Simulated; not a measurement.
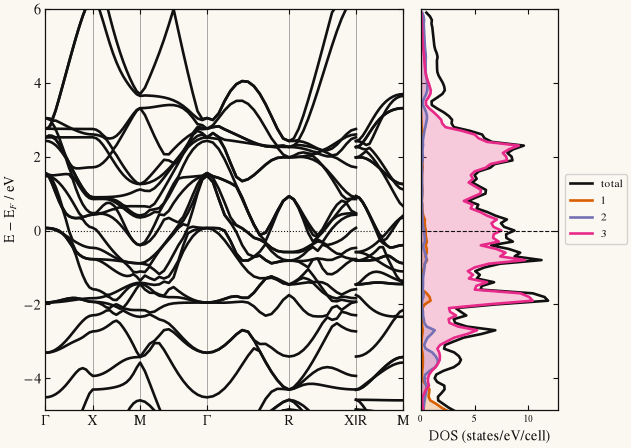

Band structure and density of states. Energies are counted from the Fermi level. The partial curves are projected on Löwdin-orthogonalised atomic shells.

Calculation on CuMo₄, space group Pm-3m (No. 221), 5 atoms in the cell.

Method: DFT PBE, scalar-relativistic, plane waves, PAW, no spin polarisation, 8×8×8 k mesh, Gaussian smearing of 0.1 eV.

> The numbered curves are projections. Which is which? The candidates: Cu 3d, Mo 4d, Mo 5s.

1 is Cu 3d; 2 is Mo 5s; 3 is Mo 4d.

> Does this material conduct, going by its bands?

A metal: bands cross the Fermi level along this path.

The structure is an invented one, so it need not be a known or stable phase. The run has no spin polarisation, and a density of states this high at the Fermi level may favour a magnetic state.

The PBE single point behind this (5 atoms in its input) needed 77 s on one thread of AMD EPYC 7R43 (Zen 3), with a peak memory of 0.54 GiB. The host was shared with other jobs. The program was a development build.
